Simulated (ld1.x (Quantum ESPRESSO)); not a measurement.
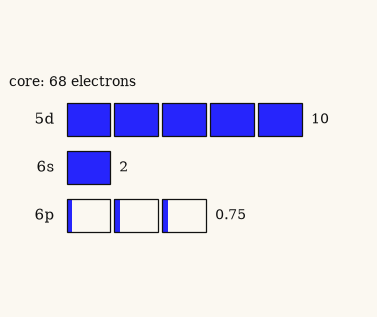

Figure 1. The valence shells of the reference configuration: a box for each of the 2l + 1 orbitals, shaded by the share of the shell that is filled, with the electron count at the right.

Tl: pseudopotential generation (part 1 of 2)

- system: thallium (Tl, Z = 81), core [Xe] 4f14, reference valence 5d10 6s2 6p0.75 (an ion of charge +0.25), valence charge 13.
- method: TM potential, PBE, scalar-relativistic, made with ld1.x (Quantum ESPRESSO) 7.5

## Log
```
     Program LD1 v.7.5
     --------------------------- All-electron run ----------------------------

     Tl
     scalar relativistic calculation

     atomic number is 81.00
     dft =PBE   lsd =0 sic =0 latt =0  beta=0.20 tr2=1.0E-14
     Exchange-correlation= PBE
                           (   1   4   3   4   0   0   0)
     mesh =1281 r(mesh) = 100.03807 a.u. xmin = -7.00 dx = 0.01250
     1 Ry =  13.60569312 eV, c = 137.03599908

     n l     nl                  e(Ry)          e(Ha)          e(eV)
     1 0     1S 1( 2.00)     -6294.4530     -3147.2265    -85640.3964
     2 0     2S 1( 2.00)     -1120.7968      -560.3984    -15249.2167
     2 1     2P 1( 6.00)      -963.7958      -481.8979    -13113.1095
     3 0     3S 1( 2.00)      -267.6168      -133.8084     -3641.1119
     3 1     3P 1( 6.00)      -222.4409      -111.2205     -3026.4630
     4 0     4S 1( 2.00)       -59.8245       -29.9123      -813.9541
     4 1     4P 1( 6.00)       -45.0201       -22.5101      -612.5300
     3 2     3D 1(10.00)      -175.6972       -87.8486     -2390.4818
     5 0     5S 1( 2.00)        -9.7486        -4.8743      -132.6361
     5 1     5P 1( 6.00)        -5.7134        -2.8567       -77.7348
     4 2     4D 1(10.00)       -27.6838       -13.8419      -376.6573
     4 3     4F 1(14.00)        -8.5009        -4.2504      -115.6602
     5 2     5D 1(10.00)        -1.2585        -0.6292       -17.1223
     6 0     6S 1( 2.00)        -0.8151        -0.4076       -11.0900
     6 1     6P 1( 0.75)        -0.2713        -0.1357        -3.6914

     final scf error:  2.3E-15 reached in  26 iterations

     Etot =  -40491.845035 Ry,  -20245.922517 Ha, -550919.617527 eV

     Ekin =   45624.253698 Ry,   22812.126849 Ha,  620749.594780 eV
     Encl = -100991.141442 Ry,  -50495.570721 Ha,-1374054.478606 eV
     Eh   =   15631.599087 Ry,    7815.799543 Ha,  212678.740196 eV
     Exc  =    -756.556377 Ry,    -378.278189 Ha,  -10293.473897 eV

     normalization and overlap integrals

     s(1S/1S) =  1.000000  <r> =   0.0163  <r2> =    0.0004  r(max) =   0.0100
     s(2S/2S) =  1.000000  <r> =   0.0687  <r2> =    0.0056  r(max) =   0.0582
     s(2P/2P) =  1.000000  <r> =   0.0623  <r2> =    0.0048  r(max) =   0.0482
     s(3S/3S) =  1.000000  <r> =   0.1775  <r2> =    0.0361  r(max) =   0.1642
     s(3P/3P) =  1.000000  <r> =   0.1793  <r2> =    0.0373  r(max) =   0.1642
     s(4S/4S) =  1.000000  <r> =   0.3916  <r2> =    0.1730  r(max) =   0.3699
     s(4P/4P) =  1.000000  <r> =   0.4176  <r2> =    0.1981  r(max) =   0.3889
     s(3D/3D) =  1.000000  <r> =   0.1624  <r2> =    0.0309  r(max) =   0.1327
     s(5S/5S) =  1.000000  <r> =   0.8770  <r2> =    0.8622  r(max) =   0.8030
     s(5P/5P) =  1.000000  <r> =   1.0076  <r2> =    1.1467  r(max) =   0.9099
     s(4D/4D) =  1.000000  <r> =   0.4398  <r2> =    0.2233  r(max) =   0.3938
     s(4F/4F) =  1.000000  <r> =   0.4677  <r2> =    0.2629  r(max) =   0.3563
     s(5D/5D) =  1.000000  <r> =   1.3889  <r2> =    2.2698  r(max) =   1.1113
     s(6S/6S) =  1.000000  <r> =   2.4574  <r2> =    6.8863  r(max) =   2.0762
     s(6P/6P) =  1.000000  <r> =   3.6648  <r2> =   15.7468  r(max) =   2.8736

     ------------------------ End of All-electron run ------------------------

     --------------------- Generating NC pseudopotential ---------------------

      Generating local potential from pseudized AE potential:
      Matching radius rcloc =   1.6500

      Local pseudo, rcloc= 1.658 Estimated cut-off energy=     9.17 Ry

      Computing core charge for nlcc:

       r > 1.11 : true rho core
      Core charge pseudized with two Bessel functions
      Integrated core pseudo-charge :  17.50

      Wfc   6S  rcut= 2.025  Using Troullier-Martins method

      Wfc   6P  rcut= 2.874  Using Troullier-Martins method

      Wfc   5D  rcut= 1.926  Using Troullier-Martins method

     ------------------- End of pseudopotential generation -------------------

     --------------------------- All-electron run ----------------------------

     Tl
     scalar relativistic calculation

     atomic number is 81.00
     dft =PBE   lsd =0 sic =0 latt =0  beta=0.20 tr2=1.0E-14
     Exchange-correlation= PBE
                           (   1   4   3   4   0   0   0)
     mesh =1281 r(mesh) = 100.03807 a.u. xmin = -7.00 dx = 0.01250
     1 Ry =  13.60569312 eV, c = 137.03599908

     n l     nl                  e(Ry)          e(Ha)          e(eV)
     1 0     1S 1( 2.00)     -6294.4530     -3147.2265    -85640.3964
     2 0     2S 1( 2.00)     -1120.7968      -560.3984    -15249.2167
     2 1     2P 1( 6.00)      -963.7958      -481.8979    -13113.1095
     3 0     3S 1( 2.00)      -267.6168      -133.8084     -3641.1119
     3 1     3P 1( 6.00)      -222.4409      -111.2205     -3026.4630
     4 0     4S 1( 2.00)       -59.8245       -29.9123      -813.9541
     4 1     4P 1( 6.00)       -45.0201       -22.5101      -612.5300
     3 2     3D 1(10.00)      -175.6972       -87.8486     -2390.4818
     5 0     5S 1( 2.00)        -9.7486        -4.8743      -132.6361
     5 1     5P 1( 6.00)        -5.7134        -2.8567       -77.7348
     4 2     4D 1(10.00)       -27.6838       -13.8419      -376.6573
     4 3     4F 1(14.00)        -8.5009        -4.2504      -115.6602
     5 2     5D 1(10.00)        -1.2585        -0.6292       -17.1223
     6 0     6S 1( 2.00)        -0.8151        -0.4076       -11.0900
     6 1     6P 1( 0.75)        -0.2713        -0.1357        -3.6914

     final scf error:  2.3E-15 reached in  26 iterations

     Etot =  -40491.845035 Ry,  -20245.922517 Ha, -550919.617527 eV

     Ekin =   45624.253698 Ry,   22812.126849 Ha,  620749.594780 eV
     Encl = -100991.141442 Ry,  -50495.570721 Ha,-1374054.478606 eV
     Eh   =   15631.599087 Ry,    7815.799543 Ha,  212678.740196 eV
     Exc  =    -756.556377 Ry,    -378.278189 Ha,  -10293.473897 eV

     normalization and overlap integrals

     s(1S/1S) =  1.000000  <r> =   0.0163  <r2> =    0.0004  r(max) =   0.0100
     s(2S/2S) =  1.000000  <r> =   0.0687  <r2> =    0.0056  r(max) =   0.0582
     s(2P/2P) =  1.000000  <r> =   0.0623  <r2> =    0.0048  r(max) =   0.0482
     s(3S/3S) =  1.000000  <r> =   0.1775  <r2> =    0.0361  r(max) =   0.1642
     s(3P/3P) =  1.000000  <r> =   0.1793  <r2> =    0.0373  r(max) =   0.1642
     s(4S/4S) =  1.000000  <r> =   0.3916  <r2> =    0.1730  r(max) =   0.3699
     s(4P/4P) =  1.000000  <r> =   0.4176  <r2> =    0.1981  r(max) =   0.3889
     s(3D/3D) =  1.000000  <r> =   0.1624  <r2> =    0.0309  r(max) =   0.1327
     s(5S/5S) =  1.000000  <r> =   0.8770  <r2> =    0.8622  r(max) =   0.8030
     s(5P/5P) =  1.000000  <r> =   1.0076  <r2> =    1.1467  r(max) =   0.9099
     s(4D/4D) =  1.000000  <r> =   0.4398  <r2> =    0.2233  r(max) =   0.3938
     s(4F/4F) =  1.000000  <r> =   0.4677  <r2> =    0.2629  r(max) =   0.3563
     s(5D/5D) =  1.000000  <r> =   1.3889  <r2> =    2.2698  r(max) =   1.1113
     s(6S/6S) =  1.000000  <r> =   2.4574  <r2> =    6.8863  r(max) =   2.0762
     s(6P/6P) =  1.000000  <r> =   3.6648  <r2> =   15.7468  r(max) =   2.8736

     ------------------------ End of All-electron run ------------------------

     Computing logarithmic derivative in   3.11684
     Computing logarithmic derivative in   3.11684
     Computing the partial wave expansion
     R is outside the sphere for l=    0 j= 0.00
     R is outside the sphere for l=    1 j= 0.00
     R is outside the sphere for l=    2 j= 0.00

     ---------------------- Testing the pseudopotential ----------------------

     Tl
     scalar relativistic calculation

     atomic number is 81.00   valence charge is 13.00
     dft =PBE   lsd =0 sic =0 latt =0  beta=0.20 tr2=1.0E-14
     mesh =1281 r(mesh) = 100.03807 xmin = -7.00 dx = 0.01250

     n l     nl             e AE (Ry)        e PS (Ry)    De AE-PS (Ry)
     3 2     5D   1(10.00)       -1.25847       -1.25847        0.00000
     1 0     6S   1( 2.00)       -0.81510       -0.81511        0.00000
     2 1     6P   1( 0.75)       -0.27131       -0.27131        0.00000

     eps = 1.7E-15  iter =  6

     Etot =  -40491.845035 Ry,  -20245.922517 Ha, -550919.617527 eV
     Etotps =  -141.832064 Ry,     -70.916032 Ha,   -1929.723534 eV

     Ekin =      63.648709 Ry,      31.824355 Ha,     865.984807 eV
     Encl =    -231.335880 Ry,    -115.667940 Ha,   -3147.484990 eV
     Ehrt =      89.520957 Ry,      44.760478 Ha,    1217.994665 eV
     Ecxc =     -59.069419 Ry,     -29.534709 Ha,    -803.680387 eV
     (Ecc =     -40.206598 Ry,     -20.103299 Ha,    -547.038636 eV)
     Epseu=      -4.596431 Ry,      -2.298216 Ha,     -62.537630 eV

     ---------------------- End of pseudopotential test ----------------------
```

## Output of the test run (extracts)
```
     ---------------------- Testing the pseudopotential ----------------------

     Tl
     scalar relativistic calculation

     atomic number is 81.00   valence charge is 13.00
     dft =PBE   lsd =0 sic =0 latt =0  beta=0.20 tr2=1.0E-14
     mesh =1281 r(mesh) = 100.03807 xmin = -7.00 dx = 0.01250

     n l     nl             e AE (Ry)        e PS (Ry)    De AE-PS (Ry)
     3 2     5D   1(10.00)       -1.25847       -1.25847        0.00000
     1 0     6S   1( 2.00)       -0.81510       -0.81511        0.00000
     2 1     6P   1( 0.75)       -0.27131       -0.27131        0.00000

     eps = 7.7E-18  iter =  6

     Etot =  -40491.845035 Ry,  -20245.922517 Ha, -550919.617528 eV
     Etotps =  -141.832063 Ry,     -70.916032 Ha,   -1929.723530 eV

     Ekin =      63.648710 Ry,      31.824355 Ha,     865.984816 eV
     Encl =    -231.335880 Ry,    -115.667940 Ha,   -3147.484998 eV
     Ehrt =      89.520957 Ry,      44.760479 Ha,    1217.994669 eV
     Ecxc =     -59.069419 Ry,     -29.534709 Ha,    -803.680388 eV
     (Ecc =     -40.206598 Ry,     -20.103299 Ha,    -547.038636 eV)
     Epseu=      -4.596431 Ry,      -2.298215 Ha,     -62.537629 eV

     ---------------------- End of pseudopotential test ----------------------

     ---------------------- Testing the pseudopotential ----------------------

     Tl
     scalar relativistic calculation

     atomic number is 81.00   valence charge is 13.00
     dft =PBE   lsd =0 sic =0 latt =0  beta=0.20 tr2=1.0E-14
     mesh =1281 r(mesh) = 100.03807 xmin = -7.00 dx = 0.01250

     n l     nl             e AE (Ry)        e PS (Ry)    De AE-PS (Ry)
     3 2     5D   1(10.00)       -1.13818       -1.13824        0.00006
     1 0     6S   1( 2.00)       -0.70160       -0.70144       -0.00016
     2 1     6P   1( 1.00)       -0.17421       -0.17411       -0.00010

     eps = 7.2E-15  iter =  8

     Etot =  -40491.900530 Ry,  -20245.950265 Ha, -550920.372581 eV
     Etotps =  -141.887565 Ry,     -70.943783 Ha,   -1930.478673 eV
     dEtot_ae =      -0.055495 Ry
     dEtot_ps =      -0.055502 Ry,   Delta E=       0.000007 Ry

     Ekin =      63.656599 Ry,      31.828300 Ha,     866.092157 eV
     Encl =    -232.890058 Ry,    -116.445029 Ha,   -3168.630655 eV
     Ehrt =      91.058945 Ry,      45.529472 Ha,    1238.920057 eV
     Ecxc =     -59.141119 Ry,     -29.570559 Ha,    -804.655914 eV
     (Ecc =     -40.206598 Ry,     -20.103299 Ha,    -547.038636 eV)
     Epseu=      -4.571933 Ry,      -2.285967 Ha,     -62.204319 eV

     ---------------------- End of pseudopotential test ----------------------

     ---------------------- Testing the pseudopotential ----------------------

     Tl
     scalar relativistic calculation

     atomic number is 81.00   valence charge is 13.00
     dft =PBE   lsd =0 sic =0 latt =0  beta=0.20 tr2=1.0E-14
     mesh =1281 r(mesh) = 100.03807 xmin = -7.00 dx = 0.01250

     n l     nl             e AE (Ry)        e PS (Ry)    De AE-PS (Ry)
     3 2     5D   1(10.00)       -1.67244       -1.67073       -0.00171
     1 0     6S   1( 2.00)       -1.19866       -1.19901        0.00035
     2 1     6P   1( 0.00)       -0.60196       -0.60220        0.00023

     eps = 9.4E-16  iter =  9

     Etot =  -40491.520765 Ry,  -20245.760383 Ha, -550915.205618 eV
     Etotps =  -141.507521 Ry,     -70.753761 Ha,   -1925.307907 eV
     dEtot_ae =       0.324269 Ry
     dEtot_ps =       0.324542 Ry,   Delta E=      -0.000273 Ry

     Ekin =      63.616505 Ry,      31.808252 Ha,     865.546642 eV
     Encl =    -226.017300 Ry,    -113.008650 Ha,   -3075.122027 eV
     Ehrt =      84.426776 Ry,      42.213388 Ha,    1148.684808 eV
     Ecxc =     -58.823146 Ry,     -29.411573 Ha,    -800.329677 eV
     (Ecc =     -40.206598 Ry,     -20.103299 Ha,    -547.038636 eV)
     Epseu=      -4.710356 Ry,      -2.355178 Ha,     -64.087654 eV

     ---------------------- End of pseudopotential test ----------------------

     ---------------------- Testing the pseudopotential ----------------------

     Tl
     scalar relativistic calculation

     atomic number is 81.00   valence charge is 13.00
     dft =PBE   lsd =0 sic =0 latt =0  beta=0.20 tr2=1.0E-14
     mesh =1281 r(mesh) = 100.03807 xmin = -7.00 dx = 0.01250

     n l     nl             e AE (Ry)        e PS (Ry)    De AE-PS (Ry)
     3 2     5D   1(10.00)       -2.43702       -2.43291       -0.00411
     1 0     6S   1( 1.00)       -1.86485       -1.86690        0.00205
     2 1     6P   1( 0.00)       -1.17805       -1.37668        0.19863  !

     eps = 2.3E-16  iter =  7

     Etot =  -40489.993497 Ry,  -20244.996748 Ha, -550894.426070 eV
     Etotps =  -139.978598 Ry,     -69.989299 Ha,   -1904.505847 eV
     dEtot_ae =       1.851538 Ry
     dEtot_ps =       1.853466 Ry,   Delta E=      -0.001928 Ry

     Ekin =      64.238371 Ry,      32.119185 Ha,     874.007562 eV
     Encl =    -216.038043 Ry,    -108.019022 Ha,   -2939.347323 eV
     Ehrt =      75.610331 Ry,      37.805165 Ha,    1028.730960 eV
     Ecxc =     -58.258702 Ry,     -29.129351 Ha,    -792.650021 eV
     (Ecc =     -40.206598 Ry,     -20.103299 Ha,    -547.038636 eV)
     Epseu=      -5.530554 Ry,      -2.765277 Ha,     -75.247026 eV

     ---------------------- End of pseudopotential test ----------------------
```

(Continued in part 2.) Outcome of the run: generated, with a ghost state.

The run behind this needed 1.4 s of wall time on one thread (processor not recorded).
